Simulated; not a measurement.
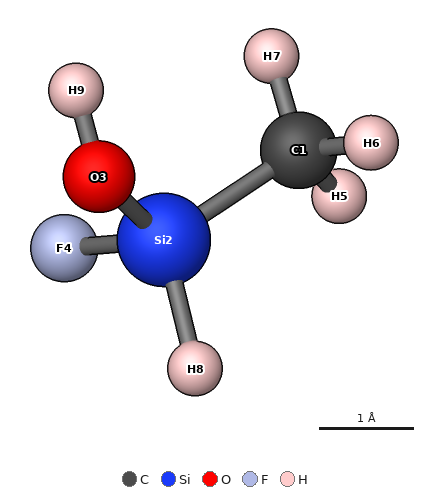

The input geometry of the first run (ball-and-stick view, seen at a tilt; atoms are numbered from 1 in the order of the input). Bond lengths as drawn: C–H 1.09 Å, C–Si 1.85 Å, F–Si 1.60 Å, H–O 0.96 Å, H–Si 1.48 Å and O–Si 1.63 Å.

# Two runs on CH5FOSi

System: CH5FOSi.
Method of the first run: RKS PBE0-D4/def2-TZVPP.

The geometry comes from this level: PBE0-D4/def2-TZVP. Text and figures count atoms from 1; the logs count them from 0 in places.

The input, the first run:
```yaml
crystal:
  periodic: [false, false, false]
  atoms:
    - {symbol: C, position_ang: [-1.059181, 0.382684, 0.202145]}
    - {symbol: Si, position_ang: [0.598658, -0.059391, -0.491686]}
    - {symbol: O, position_ang: [1.699823, -0.425999, 0.658760]}
    - {symbol: F, position_ang: [0.386085, -1.319198, -1.457197]}
    - {symbol: H, position_ang: [-1.759283, 0.624188, -0.601488]}
    - {symbol: H, position_ang: [-0.982086, 1.251651, 0.860097]}
    - {symbol: H, position_ang: [-1.483979, -0.444987, 0.776749]}
    - {symbol: H, position_ang: [1.213980, 1.018011, -1.292552]}
    - {symbol: H, position_ang: [1.474582, -1.073057, 1.328174]}
basis:
  gaussian: {orbitals: def2-TZVPP}
hamiltonian: {xc: pbe0, dispersion: d4}
output: {orbitals: {seedname: orbitals}}
```

Hardware: 2 CPU threads, shared host.

Output (the first run):
```
Functional definition: PBE0
  parameter a = 0.25
  parameter kappa = 0.804
  parameter beta = 0.06672455060314922
  exchange = (1 - a)*pbe_x(kappa = kappa, mu = beta*pi^2/3) + a*exact_x
  correlation = pbe_c(beta = beta)
1073 factors; their error is unknown
mean field evaluation 1: about -13748.0839 eV, gradient 7.2e1 eV
mean field evaluation 2: about -13741.6812 eV, gradient 9.2e1 eV
mean field evaluation 4: about -13757.0392 eV, gradient 3.4e0 eV
mean field evaluation 8: about -13757.0612 eV, gradient 3.9e-2 eV
mean field evaluation 16: about -13757.0897 eV, gradient 5.0e-5 eV
mean field -13757.08971209 eV, -505.5637220289 hartree, gradient 5.0e-5 eV, S^2 0.000000; 0 other end points of the search recorded, 0 dependent functions left out
reference -13757.08973965 eV, -505.5637230418 hartree; 21, 21 occupied and 184, 184 virtual orbitals, 1073 factors
Total energy: -13757.21180238 eV, -505.5682087644 hartree
```

For the second run the input was changed thus:
```diff
-  gaussian: {orbitals: def2-TZVPP}
+  gaussian: {orbitals: def2-SVP}
```

What does this change do to the results?

The total energy of the second run is 239.3 kcal/mol higher, which measures the change of settings and not a stability. The HOMO goes from −8.90 to −8.77 eV. The LUMO goes from 0.70 to 1.35 eV. The basis functions go from 205 to 85.

Output (the second run):
```
Functional definition: PBE0
  parameter a = 0.25
  parameter kappa = 0.804
  parameter beta = 0.06672455060314922
  exchange = (1 - a)*pbe_x(kappa = kappa, mu = beta*pi^2/3) + a*exact_x
  correlation = pbe_c(beta = beta)
935 factors; their error is unknown
mean field evaluation 1: about -13739.3751 eV, gradient 6.2e1 eV
mean field evaluation 2: about -13735.3303 eV, gradient 7.7e1 eV
mean field evaluation 4: about -13746.6518 eV, gradient 2.1e0 eV
mean field evaluation 8: about -13746.6586 eV, gradient 2.0e-2 eV
mean field evaluation 16: about -13746.7139 eV, gradient 1.7e-5 eV
mean field -13746.71385927 eV, -505.1824164709 hartree, gradient 1.7e-5 eV, S^2 0.000000; 0 other end points of the search recorded, 0 dependent functions left out
reference -13746.71388265 eV, -505.1824173301 hartree; 21, 21 occupied and 64, 64 virtual orbitals, 935 factors
Total energy: -13746.83594538 eV, -505.1869030527 hartree
```

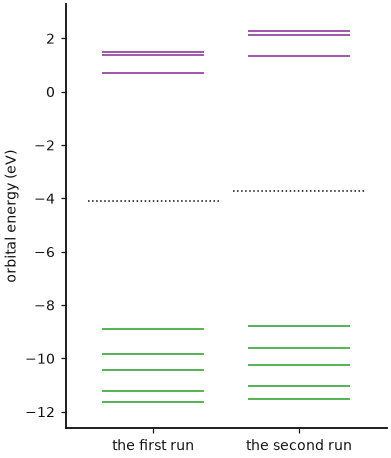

The five highest filled and three lowest empty orbital energies of the two runs; the dotted lines part filled from empty levels. The HOMO–LUMO gap is 9.60 eV in the first run and 10.13 eV in the second run.

The two runs side by side:

| quantity | the first run | the second run |
| --- | --- | --- |
| outcome | converged | converged |
| total energy (hartree) | −505.568209 | −505.186903 |
| HOMO (eV) | −8.90 | −8.77 |
| LUMO (eV) | 0.70 | 1.35 |
| basis functions | 205 | 85 |
| wall time (shared host) | 2.5 s | 0.95 s |
